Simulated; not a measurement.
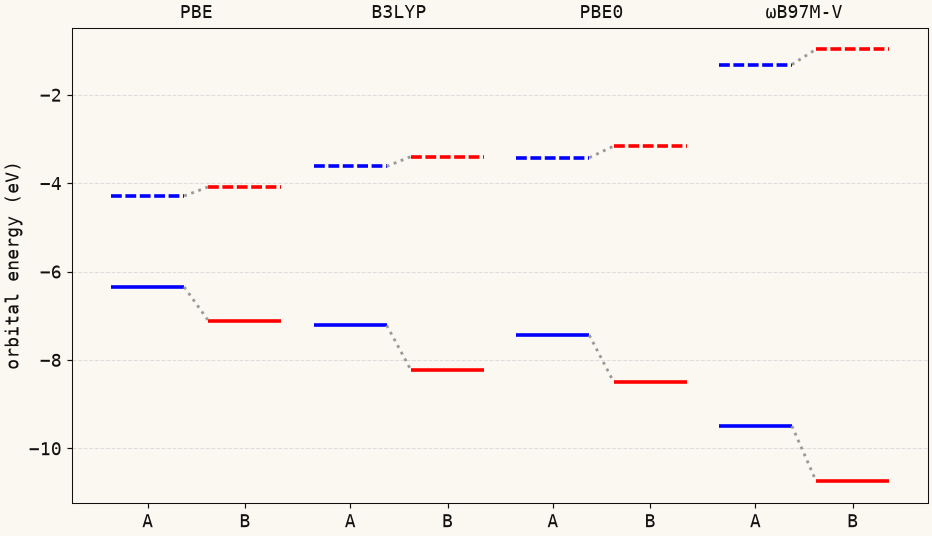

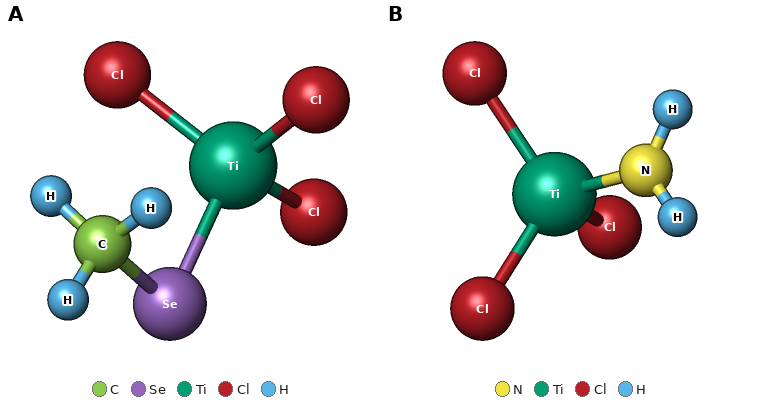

One change: A, CH₃Cl₃SeTi (SMILES C[Se][Ti]([Cl])([Cl])[Cl]), becomes B, TiNH₂Cl₃ (SMILES [NH2][Ti]([Cl])([Cl])[Cl]). CH₃Se (bound through Se) on Ti is replaced by NH₂. HOMO (solid) and LUMO (dashed) computed in def2-TZVPP at PBE0-D4/def2-TZVP geometries, both minima by their frequencies, gas phase.

> What does the change do to HOMO and LUMO?

PBE: the HOMO falls by 0.77 eV, the LUMO rises by 0.21 eV, and the separation goes from 2.06 to 3.03 eV. B3LYP: the HOMO falls by 1.01 eV, the LUMO rises by 0.22 eV, and the separation goes from 3.60 to 4.84 eV. PBE0: the HOMO falls by 1.06 eV, the LUMO rises by 0.26 eV, and the separation goes from 4.02 to 5.34 eV. ωB97M-V: the HOMO falls by 1.25 eV, the LUMO rises by 0.35 eV, and the separation goes from 8.18 to 9.78 eV.

> Do the functionals agree on the effect?

They agree on the direction for both levels; the HOMO shift lies between −1.25 and −0.77 eV and the LUMO shift between 0.21 and 0.35 eV, while the separations themselves differ by up to 6.7 eV between functionals.
